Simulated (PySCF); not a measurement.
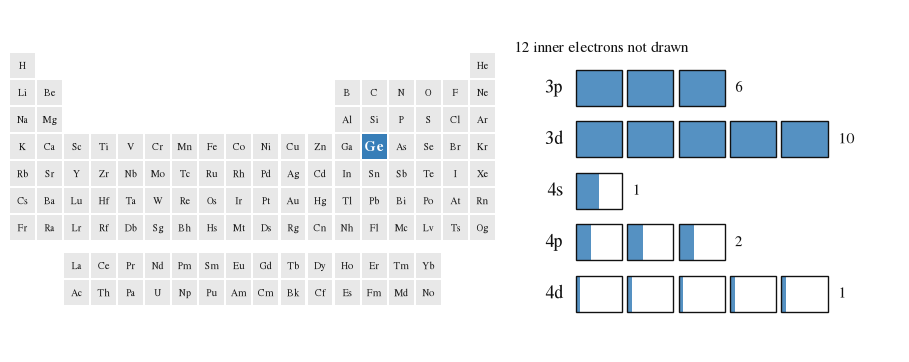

Figure 1. Left, the place of germanium in the periodic table; right, the outer shells of the nominal configuration: a box for each of the 2l + 1 orbitals, shaded by the share of the shell that is filled, with the electron count at the right.

**Ge: atomic calculation**

Ge, configuration 1s2 2s2 2p6 3s2 3p6 3d10 4s1 4p2 4d1, multiplicity 5. Computed at this level: unrestricted PBE0, def2-QZVPPD, non-relativistic, point nucleus (PySCF).

**Input**
```python
from pyscf import gto, scf, dft, mp, cc
import basis_set_exchange as bse
mol = gto.M(atom="Ge 0 0 0", charge=0, spin=4, symmetry="D2h",
            basis=gto.basis.parse(bse.get_basis("def2-QZVPPD", elements=["Ge"], fmt="nwchem")))
mf = dft.UKS(mol, xc="PBE0")
mf.irrep_nelec = {'Ag': (7, 5), 'B1g': (1, 1), 'B2g': (1, 1), 'B3g': (1, 1), 'B1u': (2, 2), 'B2u': (3, 2), 'B3u': (3, 2)}
mf.kernel()
```

The script is an equivalent of what the driver set up; the driver started from orbitals of its own, so the log can be shorter than this script's would be, and it computed the properties (radii, ⟨L²⟩, response) afterwards. It held the occupations shell by shell, which the script's counts by irreducible representation don't always enforce.

Hardware: 1 CPU thread, shared host.

**Output (extracts)**
```
damping factor = 0
level_shift factor = 0
DIIS = <class 'pyscf.scf.diis.CDIIS'>
diis_start_cycle = 1
diis_space = 10
diis_damp = 0
SCF conv_tol = 1e-09
SCF conv_tol_grad = None
number electrons alpha = 18  beta = 14
XC functionals = PBE0
    C. Adamo and V. Barone.,  J. Chem. Phys. 110, 6158 (1999)
    M. Ernzerhof and G. E. Scuseria.,  J. Chem. Phys. 110, 5029 (1999)
cycle= 1 E= -2076.25506488917  delta_E= -0.0133  |g|= 0.124  |ddm|= 1.22
cycle= 2 E= -2076.26174768349  delta_E= -0.00668  |g|= 0.141  |ddm|= 1.84
cycle= 3 E= -2076.25260604697  delta_E= 0.00914  |g|= 0.00583  |ddm|= 1.44
cycle= 4 E= -2076.25249510246  delta_E= 0.000111  |g|= 0.00499  |ddm|= 0.424
cycle= 5 E= -2076.25223999703  delta_E= 0.000255  |g|= 0.000498  |ddm|= 0.197
cycle= 6 E= -2076.25224039075  delta_E= -3.94e-07  |g|= 0.000237  |ddm|= 0.00794
cycle= 7 E= -2076.25224007781  delta_E= 3.13e-07  |g|= 1.62e-05  |ddm|= 0.00744
cycle= 8 E= -2076.25224007777  delta_E= 4e-11  |g|= 3.76e-06  |ddm|= 0.000447
converged SCF energy = -2076.25224007777  <S^2> = 6.0009751  2S+1 = 5.00039
```

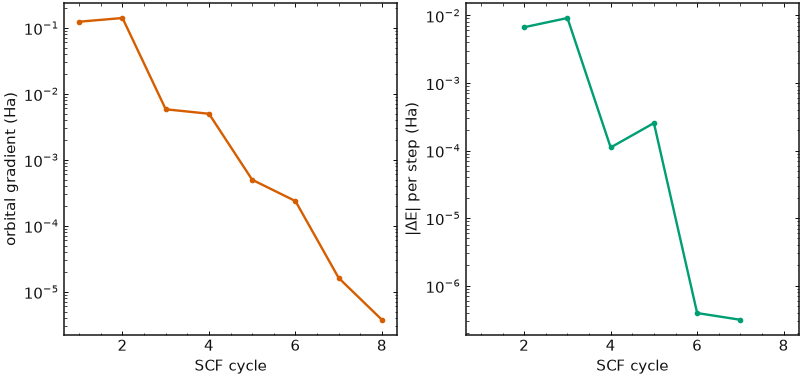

Figure 2. Convergence: orbital gradient and change of the energy from step to step (the smallest changes aren't drawn) against the SCF cycle. The residual falls almost steadily, with no more than small rises or pauses. It goes from 0.12 to 3.8×10⁻⁶ in 8 steps.

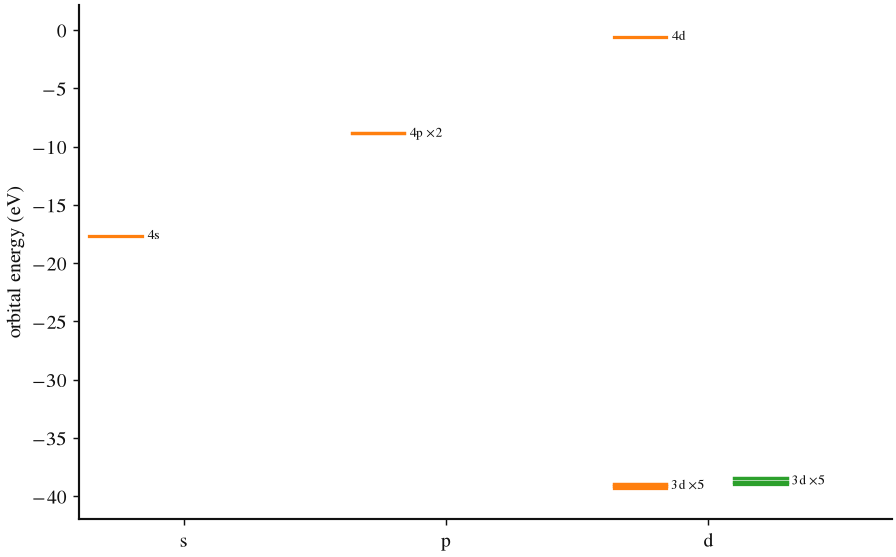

Figure 3. Orbital energies of the mean field, from the top down to −39.3 eV, by angular momentum, α spin at the left of each column and β at the right; ×n counts the orbitals under one label. Empty levels that the record names by l alone aren't drawn. The highest filled orbital is 4d α at −0.563 eV, the lowest empty one s β at −11.4 eV.

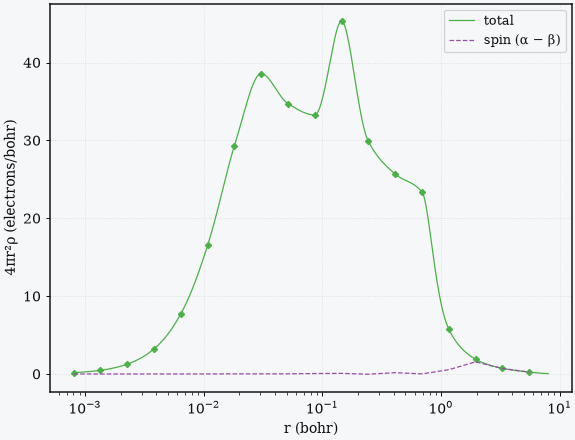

Figure 4. Spherically averaged radial density 4πr²ρ of the mean field and its spin part; markers are the stored points, which are sparse, and the line is a monotone interpolation between them. The largest stored value is 45.3 electrons/bohr at r = 0.15 bohr. Root-mean-square radii of the shells: 3s 0.681, 3p 0.705, 3d 0.819, 4s 2.21, 4p 2.73, 4d 5.55 bohr.

**Summary**

- outcome: converged
- total energy: −2076.2522 hartree
- kinetic energy: 2073.5382 hartree
- ⟨S²⟩: 6.001
- ⟨L²⟩: 7.94
- SCF iterations: 8
- CPU time: 45 s (integrals apart)

**Notes**

The driver held the occupations shell by shell, and empty p and s levels lie below the filled 4d. The script shown fixes the counts by irreducible representation only, so by itself it can fall to another configuration. This is not the ground configuration of the species. ⟨L²⟩ departs from that of the intended term, so the determinant mixes terms. Limits: unstable response matrix: no polarizability.
